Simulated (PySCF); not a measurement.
## Run report: C5H7F3S, NMR shielding calculation

- system: C5H7F3S
- method: GIAO PBE0/ANO-RCC-VDZP NMR shielding, non-relativistic, gas phase (PySCF 2.14.0)

The geometry comes from this level: GFN2-xTB. It belongs to a series of runs on one base structure; here: PBE0/ANO-RCC-VDZP; conv 1e-06. Figures and captions count atoms from 1; the log counts them from 0 in places.

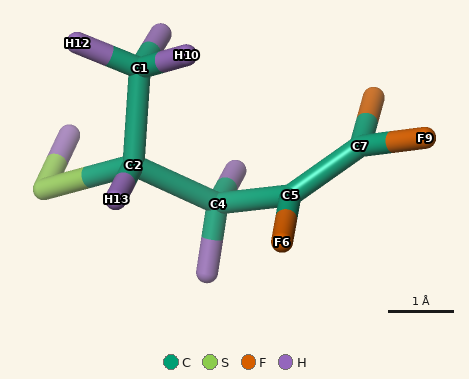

The structure as given in the input (stick view, seen at a tilt; atoms are numbered from 1 in the order of the input). Bond lengths as drawn: C–C 1.33 to 1.54 Å, C–F 1.32 to 1.35 Å, C–H 1.09 Å, C–S 1.83 Å and H–S 1.33 Å.

**Input file**
```
{"job": {"kind": "nmr", "xc": "PBE0", "basis": "ANO-RCC-VDZP", "pop": true, "scf": {"conv": 1e-06}}, "charge": 0, "multiplicity": 1}
C     -0.785003     1.018780    -0.824643
C     -1.135053     0.218491     0.417201
S     -2.734578    -0.651675     0.200805
C     -0.050503    -0.802038     0.792641
C      1.232094    -0.125531     1.146812
F      1.203588     0.628243     2.262374
C      2.361637    -0.194067     0.453875
F      2.478991    -0.908143    -0.662031
F      3.504720     0.403932     0.751563
H      0.079505     1.651824    -0.635509
H     -0.555811     0.356530    -1.658024
H     -1.619861     1.655205    -1.107148
H     -1.315370     0.886421     1.263082
H     -2.404726    -1.267511    -0.933348
H      0.126327    -1.487610    -0.037588
H     -0.393555    -1.373909     1.658739
```

The first line tells a small driver script what to run in PySCF; the rest is the geometry in Å.

Hardware: 1 CPU thread, shared host.

Launched with:
```bash
OMP_NUM_THREADS=1 python <driver script> task.json out
```

**Output**
```
final grid: 140208 points
cycle   1  E = -891.5620460895  dE =  1.302e+00  |g| = 7.405e-01  |ddm| = 5.500e+00
cycle   2  E = -891.4440007397  dE =  1.180e-01  |g| = 1.115e+00  |ddm| = 1.360e+00
cycle   3  E = -891.6676375325  dE = -2.236e-01  |g| = 9.808e-02  |ddm| = 8.314e-01
cycle   4  E = -891.6693293258  dE = -1.692e-03  |g| = 4.317e-02  |ddm| = 1.198e-01
cycle   5  E = -891.6696929519  dE = -3.636e-04  |g| = 1.291e-02  |ddm| = 4.540e-02
cycle   6  E = -891.6697228764  dE = -2.992e-05  |g| = 4.246e-03  |ddm| = 1.549e-02
cycle   7  E = -891.6697269233  dE = -4.047e-06  |g| = 9.403e-04  |ddm| = 5.078e-03
cycle   8  E = -891.6697271203  dE = -1.971e-07  |g| = 3.046e-04  |ddm| = 1.275e-03
converged SCF energy = -891.6697271203

GIAO shielding tensors (ppm)
atom      isotropic    diamagn.    paramagn.     s11        s22        s33       span
  0 C      164.810     242.125     -77.315    152.056    153.401    188.973     36.917
  1 C      151.060     240.342     -89.283    133.134    153.205    166.839     33.705
  2 S      567.605    1065.358    -497.753    387.321    499.705    815.788    428.467
  3 C      145.955     245.196     -99.241    126.559    141.362    169.945     43.386
  4 C       56.759     251.582    -194.823     21.427     58.141     90.711     69.283
  5 F      371.895     467.942     -96.047    310.874    376.381    428.430    117.556
  6 C       28.089     252.038    -223.949    -30.666     50.463     64.470     95.136
  7 F      315.835     472.393    -156.558    271.574    319.226    356.705     85.131
  8 F      294.129     466.285    -172.156    275.195    299.567    307.626     32.431
  9 H       30.084      32.050      -1.966     24.746     29.137     36.370     11.624
 10 H       31.105      32.659      -1.554     28.520     29.127     35.669      7.150
 11 H       30.041      29.820       0.220     25.483     28.426     36.213     10.730
 12 H       28.929      30.694      -1.765     24.507     28.187     34.092      9.584
 13 H       30.298      31.417      -1.119     24.369     28.827     37.698     13.328
 14 H       29.529      33.757      -4.228     25.155     30.504     32.928      7.773
 15 H       28.706      30.345      -1.639     23.432     29.210     33.476     10.044
```

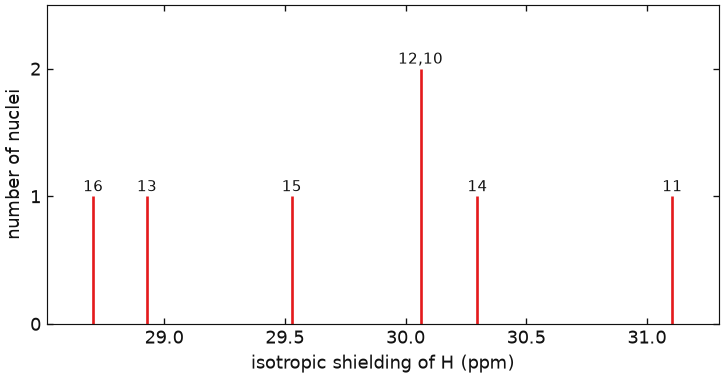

Isotropic shieldings of the hydrogen nuclei in this fixed geometry, labelled by atom number; shielding grows to the right, so chemical shift grows to the left. The least shielded is H16 (28.7 ppm), the most shielded H11 (31.1 ppm).

**Results in brief**

| quantity | value |
| --- | --- |
| outcome | converged |
| total energy | −891.669727 hartree |
| HOMO | −7.02 eV |
| LUMO | −0.15 eV |
| dipole moment | 1.14 D |
| isotropic shielding, C | 28.1 to 164.8 ppm |
| isotropic shielding, S | 567.6 ppm |
| isotropic shielding, F | 294.1 to 371.9 ppm |
| isotropic shielding, H | 28.7 to 31.1 ppm |
| wall time | 46 s |
| peak memory | 0.83 GiB |

**Notes**

Settings chosen away from the usual ones: PBE0/ANO-RCC-VDZP; conv 1e-06.

Hardware: one thread of Intel Xeon Platinum 8488C. The machine was shared with other jobs.
